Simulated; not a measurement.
# C3H5F (SMILES C=C(C)F): what the fields show

Input file:

```
crystal:
  periodic: [false, false, false]
  atoms:
    - {symbol: C, position_ang: [0.660467, 0.243631, 0.466206]}
    - {symbol: C, position_ang: [1.978244, 0.288862, 0.642469]}
    - {symbol: C, position_ang: [2.977255, 1.106052, -0.092166]}
    - {symbol: F, position_ang: [2.548773, -0.473016, 1.586219]}
    - {symbol: H, position_ang: [0.041192, -0.408532, 1.083834]}
    - {symbol: H, position_ang: [0.187466, 0.859259, -0.298333]}
    - {symbol: H, position_ang: [2.497518, 1.721041, -0.863377]}
    - {symbol: H, position_ang: [3.518095, 1.764466, 0.606266]}
    - {symbol: H, position_ang: [3.726346, 0.453522, -0.568409]}
basis:
  gaussian: {orbitals: def2-TZVPD}
total_charge: 0
hamiltonian: {xc: {name: PBE0}}
output: {forces: true, orbitals: {seedname: orbitals}}
```

Run with:

```sh
dft run input.yaml --threads 2 --pin off --max-ram 4350MiB --events-out events.jsonl --progress --plain --runs-dir runs
```

Geometry: PBE0-D3(BJ)/def2-SVP.

Method: isolated molecule in a Gaussian basis; Kohn-Sham density functional theory, functional PBE0.

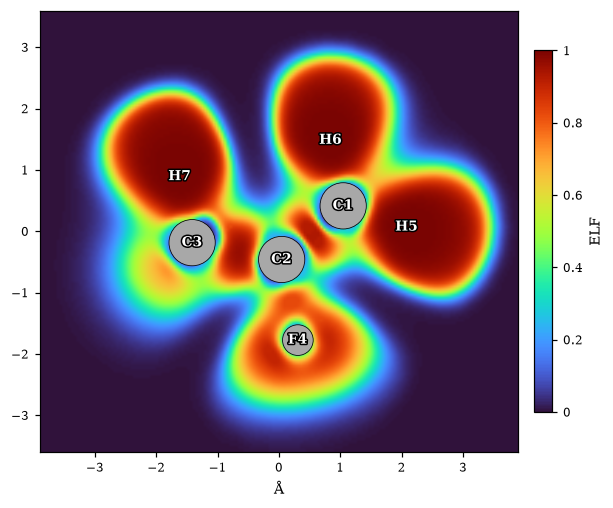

Figure 1. Electron localisation function on the plane of atoms C2, C1 and H5. Grey discs cover the atomic cores.

Question: What do the fields say about this system?

Answer: Atoms in the plane: C, F and H.
C–C (1.33 Å): the ELF peaks at about 0.95 between the atoms (a short, multiple covalent bond).
C–F (1.34 Å): the ELF peaks at about 0.85 between the atoms; a polar covalent bond.
C–H (1.09 Å): the ELF climbs to about 1 towards the hydrogen, as it does in any bond to H: a covalent bond by its length.
C–C (1.49 Å): the ELF peaks at about 0.95 between the atoms, as expected for localised, covalent bonding.
The ELF also peaks beside F4, away from the bonds: lone-pair regions.

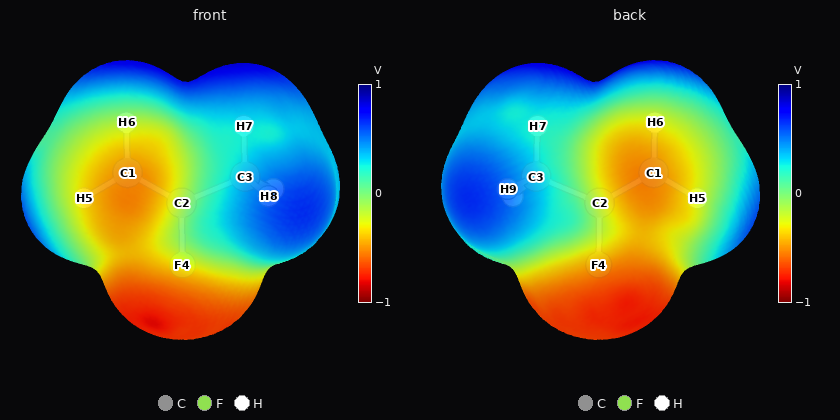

Figure 2. The electrostatic potential painted on the density surface at 0.001 e/bohr³, seen from the front and from behind; red is negative and blue positive.

Question: Where is the surface potential most negative and most positive?

Answer: The most negative region (about −0.8 V, or −18 kcal/mol for a unit charge) lies over F4, the most positive (about +0.8 V, or +18 kcal/mol for a unit charge) over H6 and H7.

Question: How polar is the molecule by this calculation?

Answer: Its dipole moment is 1.53 D.

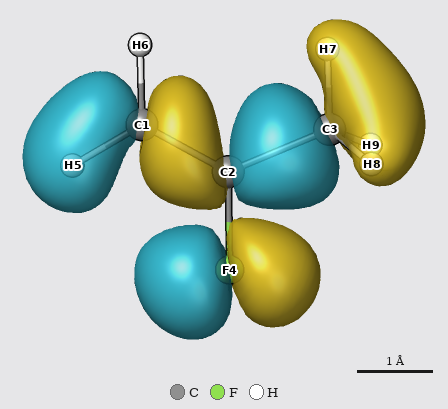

Figure 3. The HOMO−1 at ±0.1 Å⁻³ᐟ² (yellow and cyan are the two phases), seen at a tilt.

Question: What is the character of this orbital?

Answer: By Hirshfeld shares it lies mainly on F4 (about 40 %), C3 (about 20 %), C2 (about 20 %) and C1 (about 10 %). Its energy is −10.42 eV.

Timing: the run behind this (9 atoms in its input) took 3.6 s of wall time on 2 threads of Arm Neoverse V2. The host was shared, so the time is rough. The program was a development build.
